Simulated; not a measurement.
# Zone-centre vibrations of SnCl₂

A single layer of SnCl₂ with a hexagonal cell, 3.0 Å from its lowest to its highest nuclei, a = 4.136 Å in the plane. Zone-centre modes computed with LDA by linear response (a plane-wave cutoff of 420 eV and 9 × 9 × 1 k-points). Each line is drawn with a width of 6 cm⁻¹, chosen for the plot; the lines are those of transverse modes.

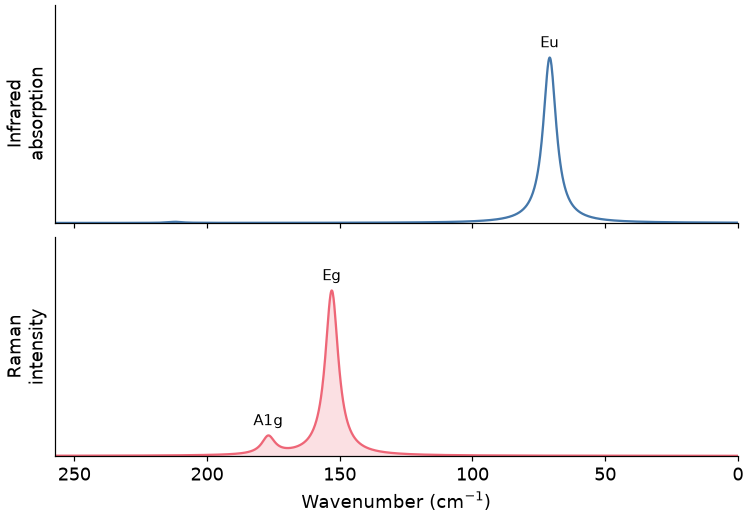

Of the 9 modes at the zone centre three are acoustic. The other 6 lie at four frequencies. Only the Eu mode at 70.9 cm⁻¹ shows in the infrared spectrum. In the Raman spectrum the Eg mode at 153.0 cm⁻¹ stands out. The crystal has a centre of inversion, so no mode shows in both spectra. Away from the zone centre this structure has imaginary frequencies with LDA, so it isn't stable at this level.

Run time: 2.3 min on 8 threads of Intel Xeon 6975P-C (Granite Rapids), shared host (DFPT phonons and Raman tensors, LDA, SnCl2, 3 atoms, k-mesh 9×9×1, cutoff 420 eV).
